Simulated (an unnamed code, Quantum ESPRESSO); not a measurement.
# 1T-BiTeI, 1 layer: the dipole at a withheld member of a series

Method. Quantum ESPRESSO 7.5, PBE, PseudoDojo fully relativistic norm-conserving. Cell and atoms are relaxed without a field with a D3(BJ) correction and then held. Sawtooth field with dipole correction, 17 Å of vacuum in the starting cell, Fermi-Dirac smearing of 0.002 Ry; bands along a path at each field. Spin-orbit coupling with fully relativistic files. The series steps the field along the normal.

| field along the normal | dipole (e Å) |
| --- | --- |
| 0 V/Å | 0.041 |
| 0.1 V/Å | 0.096 |
| 0.3 V/Å | 0.206 |
| 0.4 V/Å | 0.262 |

**Question.** What is the dipole at 0.2 V/Å?

**Worked estimate.** The rows at 0.1 V/Å and 0.3 V/Å give a slope of (0.206 − (0.096))/(0.3 − (0.1)) = 0.55, so a straight line gives 0.151 e Å. A parabola through these and the row at 0 V/Å gives 0.151 e Å.

What the calculation gave: 0.151 e Å. The line misses by 0.000 and the parabola by 0.000 e Å. Both misses are under 5 % of the step from the nearer row.

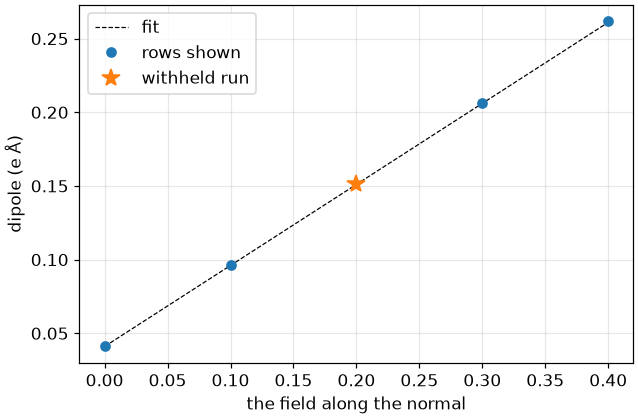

The rows shown, the fit and the withheld run.

Caveats: Ions are held; semilocal gaps are too small; in strong fields empty levels can belong to the vacuum; one stacking. Members without a usable value, or on the other side of zero field or charge, are not listed.

Wall times in the study that this comes from, which may hold more runs than are used here (BiTeI, 3 atoms), all on 4 MPI ranks of Arm Neoverse V1, shared host:

| program | run | level | k-mesh | cutoff | runs | wall time |
| --- | --- | --- | --- | --- | --- | --- |
| Quantum ESPRESSO's pw.x | SCF | PBE, spin-orbit | 6×6×1 | 68 Ry | 7 | 3.9 to 5.2 min each |
| Quantum ESPRESSO's pp.x | post-processing | PBE | – | – | 7 | 1.1 s each |
| Quantum ESPRESSO's pw.x | bands at fixed density | PBE, spin-orbit | – | 68 Ry | 7 | 3.7 to 3.8 min each |

Each time is that of one step. Some steps read the files of earlier runs, which need not all be listed here.
